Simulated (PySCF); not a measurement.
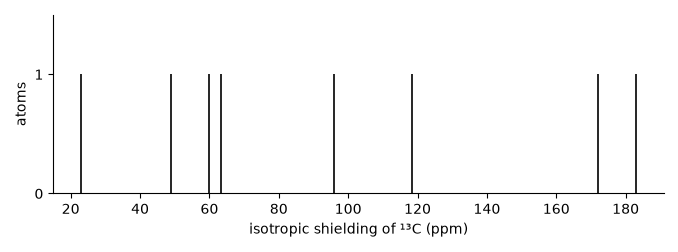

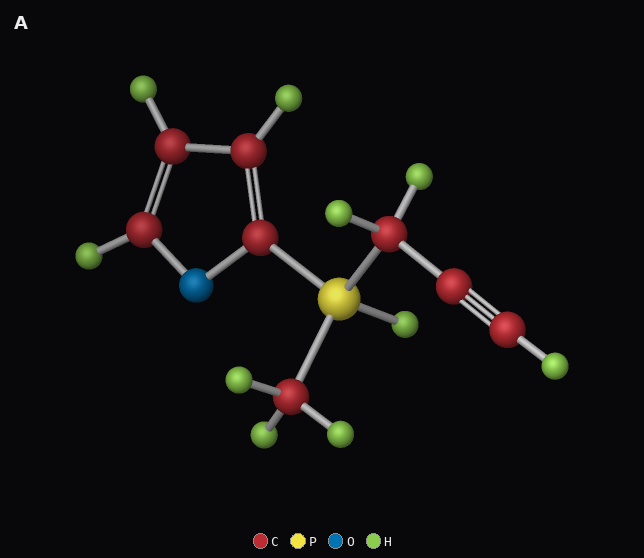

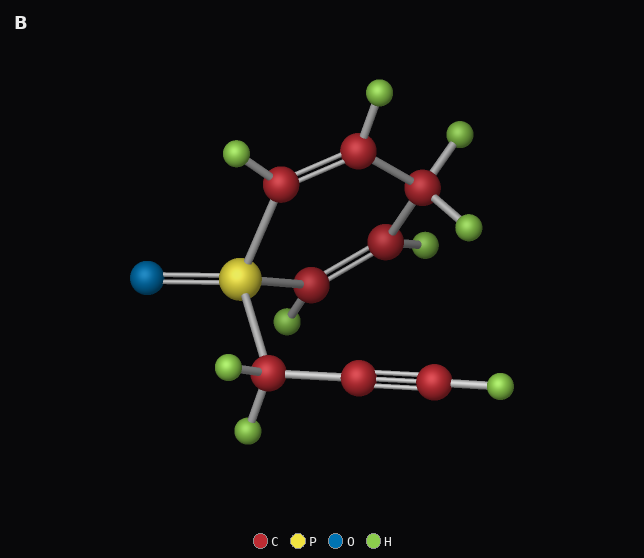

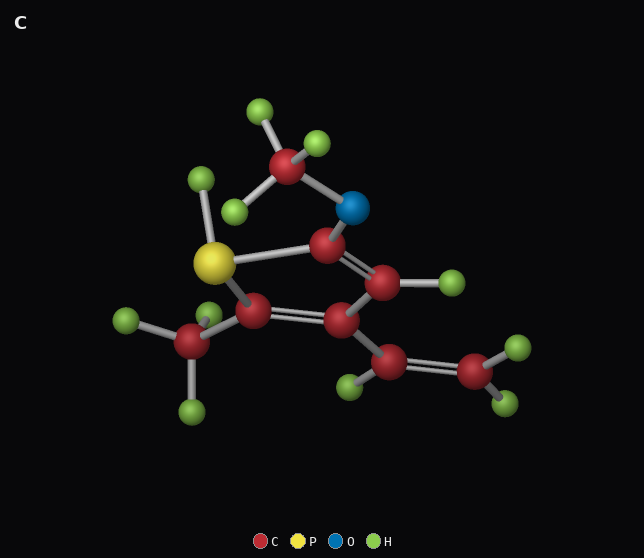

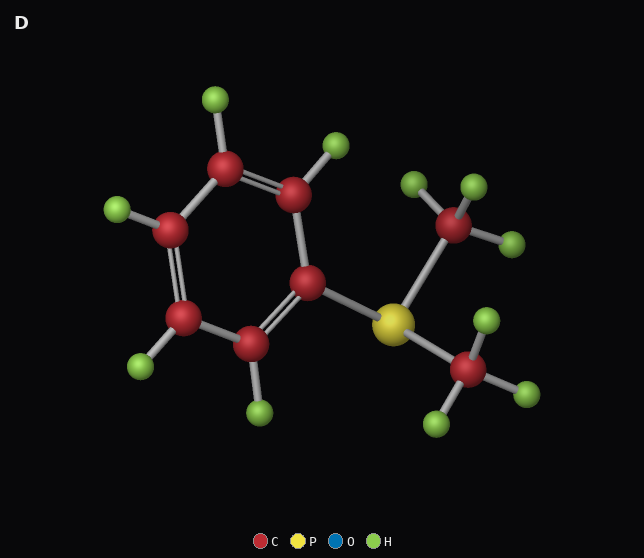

The sticks are computed shieldings of one of the molecules, for one fixed geometry (GFN2-xTB) with near-equal lines merged to their mean. Low shielding means a high chemical shift. Method: GIAO PBE0/pcSseg-1 NMR shielding, non-relativistic, gas phase (PySCF 2.14.0).

**Which molecule gives this pattern?**

A, `C#CC[P@@H+](C)c1ccco1`. Its 8 C atoms give lines at 23.0, 48.9, 60.0, 63.5, 95.9, 118.5, 172.1, 183.0 ppm.

The geometry is semi-empirical. Around P such bond lengths and angles can be off by a tenth of an ångström or more and by several degrees, and values that hang on the shape move with them.

Timing: 4 timed runs behind this (PBE0/pcSseg-1 NMR shielding; inputs of 19 to 21 atoms) took 30 to 71 s of wall time each, on one thread of various AMD EPYC, Arm Neoverse and Intel Xeon processors. The hosts were shared with other jobs, which can slow a run.
